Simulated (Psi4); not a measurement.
## Run report: CH$_{4}$BO, single-point calculation

System: CH$_{4}$BO, multiplicity 2, SMILES [BH]OC.
Method: CAM-B3LYP/STO-3G, UKS (Psi4 1.11).

The geometry comes from this level: PBE0-D4/def2-TZVP.

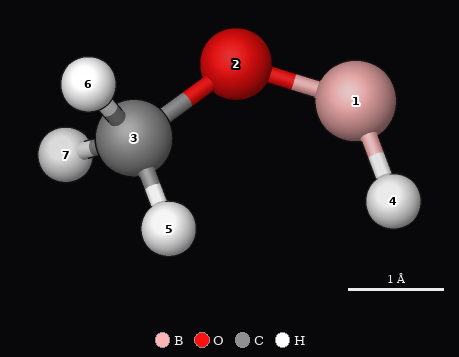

Fig. 1: The structure (ball-and-stick view, seen at a tilt; atoms are numbered from 1 in the order of the input).

### Input (ch4bo.inp)
```
memory 1600 MB

molecule {
  0 2
  B     -1.319600    -1.025700    -0.172900
  O     -0.272400    -0.707100     0.564500
  C      0.642200     0.338600     0.243900
  H     -1.628500    -0.474200    -1.201600
  H      0.357800     0.834000    -0.687600
  H      0.643000     1.059300     1.062300
  H      1.638900    -0.092800     0.145600
  symmetry c1
}

set globals {
  basis STO-3G
  reference uks
  puream true
  scf_type pk
  dft_radial_points 99
  dft_spherical_points 590
  maxiter 100
}

energy("cam-b3lyp")
print_variables()
```

Command:
```bash
psi4 ch4bo.inp ch4bo.out -n 1
```

### What the program printed
```
Psi4 1.11 release

   => Loading Basis Set <=

    Name: STO-3G
    Role: ORBITAL
    Keyword: BASIS

         ---------------------------------------------------------
                                   SCF
                              UKS Reference
                        1 Threads,   1525 MiB Core
         ---------------------------------------------------------

  ==> Geometry <==

    Molecular point group: c1
    Full point group: C1

    Geometry (in Angstrom), charge = 0, multiplicity = 2:

       Center              X                  Y                   Z               Mass
    ------------   -----------------  -----------------  -----------------  -----------------
         B           -1.083530320879    -0.625975069254    -0.390529278975    11.009305360000
         O           -0.036330320879    -0.307375069254     0.346870721025    15.994914619570
         C            0.878269679121     0.738324930746     0.026270721025    12.000000000000
         H           -1.392430320879    -0.074475069254    -1.419229278975     1.007825032230
         H            0.593869679121     1.233724930746    -0.905229278975     1.007825032230
         H            0.879069679121     1.459024930746     0.844670721025     1.007825032230
         H            1.874969679121     0.306924930746    -0.072029278975     1.007825032230

  Running in c1 symmetry.

  Rotational constants: A =      1.80864  B =      0.37930  C =      0.33328 [cm^-1]
  Rotational constants: A =  54221.79069  B =  11371.12624  C =   9991.59085 [MHz]
  Nuclear repulsion =   64.636182110939899

  Charge       = 0
  Multiplicity = 2
  Electrons    = 23
  Nalpha       = 12
  Nbeta        = 11

  ==> Algorithm <==

  SCF Algorithm Type is PK.
  DIIS enabled.
  MOM disabled.
  Fractional occupation disabled.
  Guess Type is SAD.
  Energy threshold   = 1.00e-06
  Density threshold  = 1.00e-06
  Integral threshold = 1.00e-12

  ==> Primary Basis <==

  Basis Set: STO-3G
    Blend: STO-3G
    Number of shells: 13
    Number of basis functions: 19
    Number of Cartesian functions: 19
    Spherical Harmonics?: true
    Max angular momentum: 1

  ==> DFT Potential <==

   => LibXC <=

    Version 7.1.2

   => Composite Functional: CAM-B3LYP <=

    CAM-B3LYP Hyb-GGA Exchange-Correlation Functional

    Deriv               =              1
    GGA                 =           TRUE
    Meta                =          FALSE

    Exchange Hybrid     =           TRUE
    MP2 Hybrid          =          FALSE

   => Exchange Functionals <=

    0.3500         Becke 88 [omega = 0.3300]
    0.4600   Short-range recipe for B88 functional - erf [omega = 0.3300]

   => Exact (HF) Exchange <=

    0.4600            HF,LR [omega = 0.3300]
    0.1900               HF

   => Correlation Functionals <=

    0.1900   Vosko, Wilk & Nusair (VWN5)
    0.8100   Lee, Yang & Parr

   => LibXC Density Thresholds  <==

    XC_HYB_GGA_XC_CAM_B3LYP:  1.00E-14

   => Molecular Quadrature <=

    Radial Scheme          =       TREUTLER
    Pruning Scheme         =           NONE
    Nuclear Scheme         =       TREUTLER

    Blocking Scheme        =         OCTREE
    BS radius alpha        =              1
    Pruning alpha          =              1
    Radial Points          =             99
    Spherical Points       =            590
    Total Points           =         384704
    Total Blocks           =           2790
    Max Points             =            256
    Max Functions          =             19
    Weights Tolerance      =       1.00E-15

  ==> Integral Setup <==

  Using in-core PK algorithm.
   Calculation information:
      Number of atoms:                   7
      Number of AO shells:              13
      Number of primitives:             39
      Number of atomic orbitals:        19
      Number of basis functions:        19

      Integral cutoff                 1.00e-12
      Number of threads:                 1

  Performing in-core PK
  Using 54435 doubles for integral storage.
  We computed 4093 shell quartets total.
  Whereas there are 4186 unique shell quartets.

  Computing range-separated integrals for PK
  We computed 4093 wK shell quartets total.
  Whereas there are 4186 wK unique shell quartets.

  ==> DiskJK: Disk-Based J/K Matrices <==

    J tasked:                  Yes
    K tasked:                  Yes
    wK tasked:                 Yes
    Omega:               3.300E-01
    Memory [MiB]:              946
    Schwarz Cutoff:          1E-12

  Cached 100.0% of DFT collocation blocks in 0.194 [GiB].

  Minimum eigenvalue in the overlap matrix is 2.3122198051E-01.
  Reciprocal condition number of the overlap matrix is 1.0110417942E-01.
    Using symmetric orthogonalization.

  ==> Pre-Iterations <==

  SCF Guess: Superposition of Atomic Densities via on-the-fly atomic UHF (no occupation information).

   -------------------------
    Irrep   Nso     Nmo
   -------------------------
     A         19      19
   -------------------------
    Total      19      19
   -------------------------

  ==> Iterations <==

                        Total Energy        Delta E     RMS |[F,P]|

   @UKS iter SAD:  -136.83657293874967   -1.36837e+02   0.00000e+00
   @UKS iter   1:  -138.59058687082600   -1.75401e+00   9.02870e-03 DIIS/ADIIS
   @UKS iter   2:  -138.60382172512053   -1.32349e-02   6.21641e-03 DIIS/ADIIS
   @UKS iter   3:  -138.61119282499868   -7.37110e-03   1.29539e-03 DIIS/ADIIS
   @UKS iter   4:  -138.61157888446408   -3.86059e-04   4.80754e-04 DIIS/ADIIS
   @UKS iter   5:  -138.61164871174154   -6.98273e-05   1.08190e-04 DIIS/ADIIS
   @UKS iter   6:  -138.61166052087304   -1.18091e-05   4.25512e-05 DIIS
   @UKS iter   7:  -138.61166283733394   -2.31646e-06   1.10014e-05 DIIS
   @UKS iter   8:  -138.61166299635289   -1.59019e-07   1.68583e-06 DIIS
   @UKS iter   9:  -138.61166299957677   -3.22387e-09   3.13147e-07 DIIS
  Energy and wave function converged.

  ==> Post-Iterations <==

   Electrons on quadrature grid:
      Nalpha   =   11.9999997864 ; deviation = -2.136e-07
      Nbeta    =   10.9999998189 ; deviation = -1.811e-07
      Ntotal   =   22.9999996053 ; deviation = -3.947e-07

   @Spin Contamination Metric:   3.233986250E-03
   @S^2 Expected:                7.500000000E-01
   @S^2 Observed:                7.532339863E-01
   @S   Expected:                5.000000000E-01
   @S   Observed:                5.000000000E-01

    Orbital Energies [Eh]
    ---------------------

    Alpha Occupied:

       1A    -19.019904     2A    -10.152051     3A     -6.571174
       4A     -1.070445     5A     -0.751324     6A     -0.545369
       7A     -0.497711     8A     -0.490379     9A     -0.420683
      10A     -0.309553    11A     -0.306760    12A     -0.146934

    Alpha Virtual:

      13A      0.190535    14A      0.363427    15A      0.486780
      16A      0.496472    17A      0.523090    18A      0.565659
      19A      0.703265

    Beta Occupied:

       1A    -19.019633     2A    -10.150445     3A     -6.553552
       4A     -1.069679     5A     -0.747076     6A     -0.537360
       7A     -0.497191     8A     -0.482128     9A     -0.403876
      10A     -0.306262    11A     -0.294596

    Beta Virtual:

      12A      0.161220    13A      0.222733    14A      0.378369
      15A      0.490409    16A      0.498276    17A      0.525557
      18A      0.582061    19A      0.736172

    Final Occupation by Irrep:
              A
    DOCC [    11 ]
    SOCC [     1 ]
    NA   [    12 ]
    NB   [    11 ]

  @UKS Final Energy:  -138.61166299957677

   => Energetics <=

    Nuclear Repulsion Energy =             64.6361821109398988
    One-Electron Energy =                -316.4899314161483517
    Two-Electron Energy =                 127.4281929085340721
    DFT Exchange-Correlation Energy =     -14.1861066029023846
    Empirical Dispersion Energy =           0.0000000000000000
    VV10 Nonlocal Energy =                  0.0000000000000000
    Total Energy =                       -138.6116629995767653

  UHF NO Occupations:
  HONO-2 :   10  A 1.9996978
  HONO-1 :   11  A 1.9987913
  HONO-0 :   12  A 1.0000000
  LUNO+0 :   13  A 0.0012087
  LUNO+1 :   14  A 0.0003022
  LUNO+2 :   15  A 0.0000963
  LUNO+3 :   16  A 0.0000047

Computation Completed

Properties will be evaluated at   0.000000,   0.000000,   0.000000 [a0]

Properties computed using the SCF density matrix

 Multipole Moments:

 ------------------------------------------------------------------------------------
     Multipole            Electronic (a.u.)      Nuclear  (a.u.)        Total (a.u.)
 ------------------------------------------------------------------------------------

 L = 1.  Multiply by 2.5417464519 to convert [e a0] to [Debye]
 Dipole X            :         -2.3453137            2.8663415            0.5210279
 Dipole Y            :         -2.8679626            3.3377730            0.4698104
 Dipole Z            :          1.0562931           -1.0806841           -0.0243910
 Magnitude           :                                                    0.7019877

 ------------------------------------------------------------------------------------

	total time  =          6 seconds =       0.10 minutes

  Variable Map:
  ----------------------------------------------------------------------------
  "CURRENT ENERGY"              =>    -138.611662999577
  "CURRENT REFERENCE ENERGY"    =>    -138.611662999577
  "DD SOLVATION ENERGY"         =>       0.000000000000
  "DFT FUNCTIONAL TOTAL ENERGY" =>    -138.611662999577
  "DFT TOTAL ENERGY"            =>    -138.611662999577
  "DFT VV10 ENERGY"             =>       0.000000000000
  "DFT XC ENERGY"               =>     -14.186106602902
  "GRID ELECTRONS ALPHA"        =>      11.999999786403
  "GRID ELECTRONS BETA"         =>      10.999999818939
  "GRID ELECTRONS TOTAL"        =>      22.999999605342
  "NUCLEAR REPULSION ENERGY"    =>      64.636182110940
  "ONE-ELECTRON ENERGY"         =>    -316.489931416148
  "PCM POLARIZATION ENERGY"     =>       0.000000000000
  "PE ENERGY"                   =>       0.000000000000
  "SCF ITERATION ENERGY"        =>    -138.611662999577
  "SCF ITERATIONS"              =>       9.000000000000
  "SCF TOTAL ENERGY"            =>    -138.611662999577
  "TWO-ELECTRON ENERGY"         =>     127.428192908534
  "XC GRID RADIAL POINTS"       =>      99.000000000000
  "XC GRID SPHERICAL POINTS"    =>     590.000000000000
  "XC GRID TOTAL POINTS"        =>  384704.000000000000

  Array Variable Map:
  ----------------------------------------------------------------------------
  "CURRENT DIPOLE"              =>       0.521027886846 ... -0.024391000684 1 by 3
  "SCF DIPOLE"                  =>       0.521027886846 ... -0.024391000684 1 by 3
  "SCF TOTAL ENERGIES"          =>    -136.836572938750 ... -138.611662999577 1 by 10

    Psi4 run time: 0:00:05.85
```

### Key numbers

| quantity | value |
| --- | --- |
| outcome | converged |
| total energy | −138.611663 hartree |
| basis functions | 19 |
| ⟨S²⟩ | 0.753 |
| dipole moment | 1.78 D |
| hardware | 1 thread of Intel Xeon (Granite Rapids), 16 GiB of memory available, shared host |
| wall time | 6.9 s |
| peak memory | 0.43 GiB |
